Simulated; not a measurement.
## Electronic structure of C13H17FTi (SMILES C[C]12[CH]3[CH]4[CH]5[CH]1[Ti]45321678([CH3])([F])[CH]2[CH]1[CH]6[C]7(C)[CH]28) in real space

The calculation's input:

```
crystal:
  periodic: [false, false, false]
  atoms:
    - {symbol: C, position_ang: [-3.218209, 0.213405, -1.038882]}
    - {symbol: C, position_ang: [-1.917158, 0.925307, -1.145302]}
    - {symbol: C, position_ang: [-0.876357, 0.642608, -2.054850]}
    - {symbol: C, position_ang: [0.179998, 1.560971, -1.833061]}
    - {symbol: C, position_ang: [-0.184515, 2.375124, -0.752227]}
    - {symbol: C, position_ang: [-1.471528, 1.974089, -0.323946]}
    - {symbol: Ti, position_ang: [0.054187, 0.150346, 0.064075]}
    - {symbol: C, position_ang: [0.645451, 1.346365, 1.757159]}
    - {symbol: F, position_ang: [-1.287426, -0.696107, 0.961695]}
    - {symbol: C, position_ang: [2.269712, -0.351268, -0.624712]}
    - {symbol: C, position_ang: [1.410621, -1.205257, -1.344794]}
    - {symbol: C, position_ang: [0.787774, -2.067485, -0.424852]}
    - {symbol: C, position_ang: [1.273651, -1.776611, 0.869685]}
    - {symbol: C, position_ang: [0.866418, -2.447185, 2.133505]}
    - {symbol: C, position_ang: [2.184862, -0.710728, 0.736167]}
    - {symbol: H, position_ang: [-4.034752, 0.856435, -1.379222]}
    - {symbol: H, position_ang: [-3.416258, -0.075867, -0.005642]}
    - {symbol: H, position_ang: [-3.224896, -0.689752, -1.650803]}
    - {symbol: H, position_ang: [-0.909660, -0.120577, -2.818281]}
    - {symbol: H, position_ang: [1.103379, 1.612996, -2.388059]}
    - {symbol: H, position_ang: [0.412685, 3.159105, -0.314014]}
    - {symbol: H, position_ang: [-2.009349, 2.375112, 0.522190]}
    - {symbol: H, position_ang: [-0.167201, 2.027569, 2.015691]}
    - {symbol: H, position_ang: [0.802593, 0.664966, 2.597161]}
    - {symbol: H, position_ang: [1.556401, 1.931992, 1.610628]}
    - {symbol: H, position_ang: [2.885452, 0.434348, -1.035162]}
    - {symbol: H, position_ang: [1.246197, -1.189746, -2.410722]}
    - {symbol: H, position_ang: [0.028646, -2.800567, -0.657527]}
    - {symbol: H, position_ang: [1.237685, -1.903792, 3.003601]}
    - {symbol: H, position_ang: [-0.221385, -2.503552, 2.206024]}
    - {symbol: H, position_ang: [1.265607, -3.464357, 2.179386]}
    - {symbol: H, position_ang: [2.727366, -0.247884, 1.545082]}
basis:
  gaussian: {orbitals: def2-TZVPP}
hamiltonian: {xc: pbe0, dispersion: d4}
output: {orbitals: {seedname: orbitals}}
```

Run with:

```sh
dft run in.yaml --threads 11 --pin off --events-out ev --progress --plain --max-ram 110592MiB --backend cuda --devices 0, --max-vram 75GiB
```

Geometry: PBE0-D4/def2-TZVP.

All numbers below come from RKS PBE0-D4/def2-TZVPP.

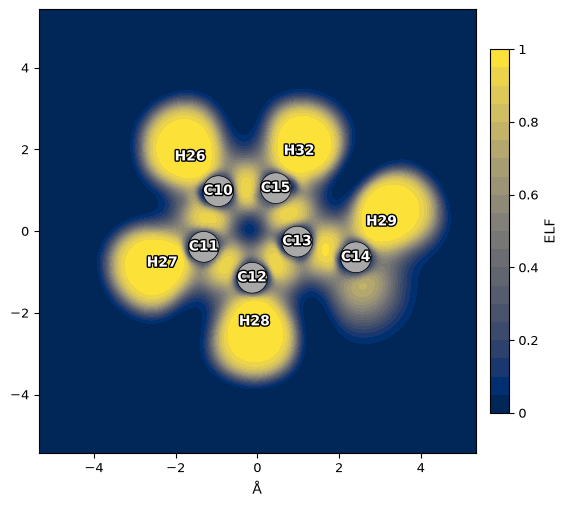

Figure 1. ELF on the plane of atoms C14, C13 and C15. Grey discs cover the atomic cores.

### Read the bonding off the picture.

- The plane passes through C and H nuclei.
- C–C (1.41 Å): the ELF peaks at about 0.95 between the atoms; localised, covalent bonding.
- C–H (1.08 Å): the ELF climbs to about 1 towards the hydrogen, as it does in any bond to H (a covalent bond by its length).
- C–C (1.49 Å): the ELF peaks at about 0.95 between the atoms; a shared electron pair.

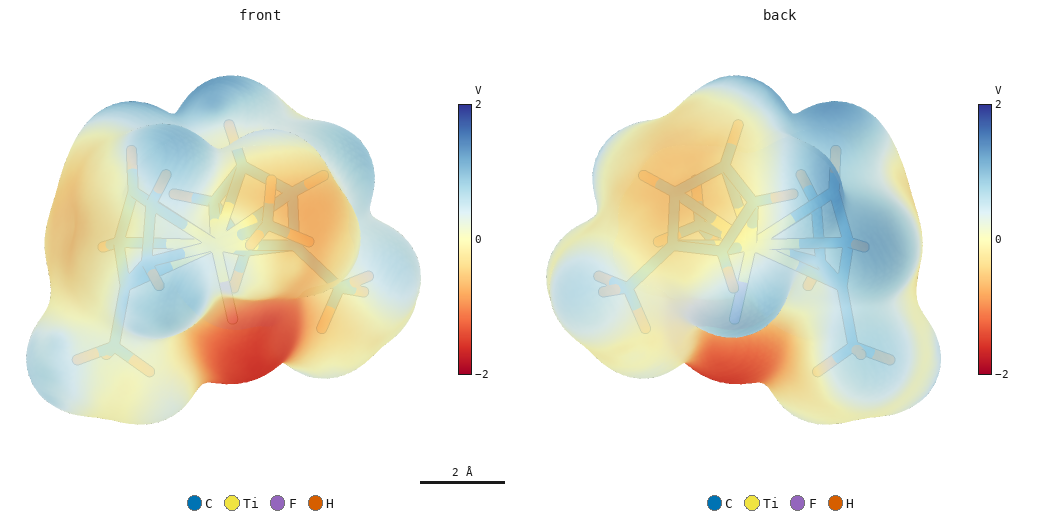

Figure 2. The molecular electrostatic potential painted on the density surface at 0.002 e/bohr³, seen from the front and from behind; the colour scale runs from red (negative) to blue (positive).

### Where is the surface potential most negative and most positive?

The most negative region (about −1.5 V, or −35 kcal/mol for a unit charge) lies over F9, the most positive (about +1.3 V, or +30 kcal/mol for a unit charge) over H19, H20, H26 and H27.

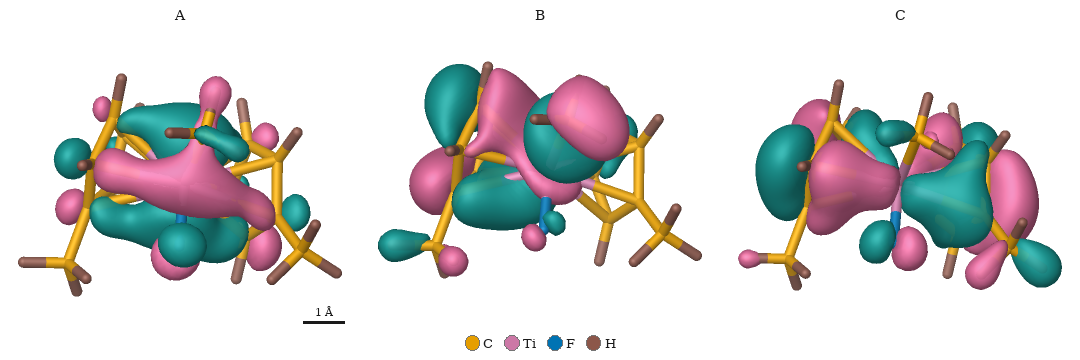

Figure 3. Three frontier orbitals at ±0.08 Å⁻³ᐟ² (teal and pink are the two phases), in no order.

### Order the three orbitals by energy and name them.

B is the HOMO−1 (−6.97 eV). Its weight (Hirshfeld) is mainly on Ti7 (about 25 %), C8 (about 20 %), C5 (about 15 %), C3 (about 10 %), C2 (about 10 %) and C4 (about 5 %). C is the HOMO (−6.40 eV). By Hirshfeld shares it lies mainly on C13 (about 15 %), Ti7 (about 10 %), C6 (about 10 %), C4 (about 10 %), C11 (about 10 %) and C10 (about 10 %). A is the LUMO (−1.31 eV). By Hirshfeld shares it lies mainly on Ti7 (about 65 %) and F9 (about 5 %).

### What is the HOMO–LUMO gap?

5.09 eV between the orbital energies.

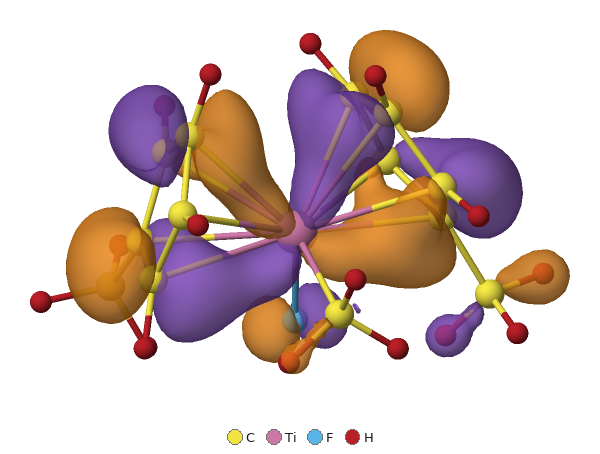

Figure 4. The HOMO at ±0.1 Å⁻³ᐟ² (orange and purple are the two phases), seen from one side.

### Describe this orbital and give its energy.

It lies mainly on C13 (about 15 %), Ti7 (about 10 %), C6 (about 10 %), C4 (about 10 %), C11 (about 10 %) and C10 (about 10 %). Its energy is −6.40 eV.

The PBE0-D4/def2-TZVPP single point behind this (32 atoms in its input) took 4.6 s (wall time) on one NVIDIA H100 GPU, with 11 threads of AMD EPYC 7R13. The host was shared, and the program was a development build.
